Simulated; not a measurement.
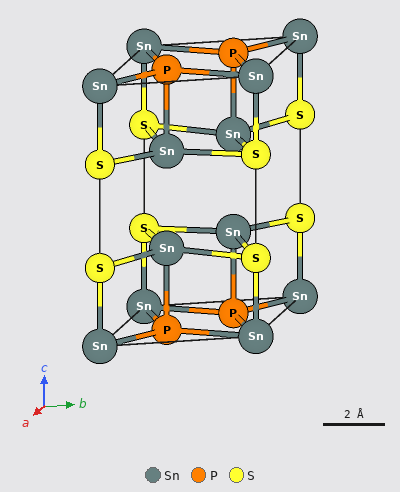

*The input geometry (ball-and-stick view of the cell of the calculation, seen slightly off an axis). An atom can appear more than once, as a periodic image.*

Sn5P2S2: single-point calculation

System: Sn5P2S2 (9 atoms in the cell).
Method: DFT, PBE, plane waves, PAW.

The structure was made by a generator, so it may or may not be a known phase.

Input file
```yaml
crystal:
  lattice:
    - [5.2718783186, 0.0, 0.0]
    - [-2.6359391593, 4.5655805496, 0.0]
    - [0.0, 0.0, 8.8327545685]
  atoms:
    - { symbol: Sn, position: [0.3333333333, 0.6666666667, 0.3131229944] }
    - { symbol: Sn, position: [0.3333333333, 0.6666666667, 0.6868770056] }
    - { symbol: Sn, position: [0.6666666667, 0.3333333333, 0.6868770056] }
    - { symbol: Sn, position: [0.6666666667, 0.3333333333, 0.3131229944] }
    - { symbol: Sn, position: [0.0, 0.0, 0.0] }
    - { symbol: P, position: [0.3333333333, 0.6666666667, 0.0] }
    - { symbol: P, position: [0.6666666667, 0.3333333333, 0.0] }
    - { symbol: S, position: [0.0, 0.0, 0.3011859918] }
    - { symbol: S, position: [0.0, 0.0, 0.6988140082] }
basis:
  ecutwfc: 420
kpoints:
  mp_grid: { grid: [12, 12, 4], kspacing: 0.3 }
hamiltonian:
  xc: pbe
scf:
  occupations: { method: gaussian, width: 0.1 }
  max_iter: 75
output:
  forces: true
  eigenvalues: true
  stress: true
```

Launch command:
```bash
dft run input.yaml --threads 1 --pin off --max-ram 2560MiB --backend cpu --events-out ev --progress --plain --runs-dir out
```

Output
```
Error: invalid value for `kpoints.mp_grid.kspacing`: mutually exclusive with `grid` — set one or the other
```

Outcome

| quantity | value |
| --- | --- |
| outcome | refused by the program |
| space group (tolerance 0.01 Å) | P6/mmm (191) |
| hardware | 1 thread of AMD EPYC (Zen 3), 24 GiB of memory available, shared host |

What went wrong

This input holds a deliberate fault: a mesh with a zero or a mesh and a spacing (`kpoints.mp_grid.kspacing`). The program refused the input: “invalid value for `kpoints.mp_grid.kspacing`: mutually exclusive with `grid` — set one or the other”

Timing: the run behind this (9 atoms in its input) lasted 0.09 s of wall time on one thread of AMD EPYC 7B13 (Zen 3). The machine was shared, and the program was a development build.
